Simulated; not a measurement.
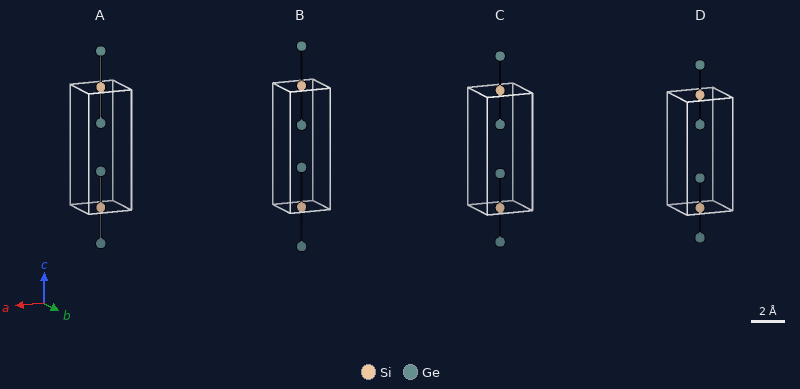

4 geometries from one relaxation of a crystal of SiGe$_{2}$ (a generated structure, set up in P4/mmm) (coarse preliminary run), in shuffled order. A ball-and-stick model of the cell of the calculation, seen from a free direction.

All numbers below come from an electronic-structure code, DFT PBE, scalar-relativistic, plane waves, PAW. (plane-wave cutoff 420 eV; k-point mesh 6 × 6 × 4; occupations gaussian; smearing width 0.1 eV; no spin polarisation; cell and atoms relaxed; force threshold 0.04 eV/Å; at most 70 steps)

### Order the frames from highest to lowest energy.

D, C, A, B. They are steps 0, 1, 2, 7, at +5.062 eV per cell of the calculation, +1.598 eV per cell of the calculation, +0.633 eV per cell of the calculation relative to the last. The energy falls by 5.062 eV per cell of the calculation in 5 accepted moves (7 points after the start). The largest force component goes from 11 to 0.006 eV/Å. The pressure goes from 27.42 to 0.13 GPa. The line search rejected the trial step at point 4 of the run, counted from 0. The SCF was repeated once at an unchanged geometry on a basis and grid sized afresh for the cell, which shifted the energy by 1.0 meV per cell of the calculation at most. The largest moves relative to the cell, 0.48 Å, are those of Ge atoms. Si stays in place. The drawn cell changes as follows: a = b 3.073 → 2.698 Å (−12.2 %), c 7.169 → 7.692 Å (+7.3 %); the volume changes by −17.3 %. Near-neighbour distances that change, for instance: Ge–Si 1.895 → 2.509 Å, Si–Si 3.073 → 2.698 Å. The space group stays P4/mmm (No. 123).

The PBE cell relaxation behind this (3 atoms in its input) took 20 s on one thread of Arm Neoverse V1, with a peak memory of 0.35 GiB. Launch command: `dft run input.yaml --threads 1 --pin off --max-ram 2560MiB --backend cpu --events-out ev --progress --plain --runs-dir out`. The host was shared with other jobs. The program was a development build.
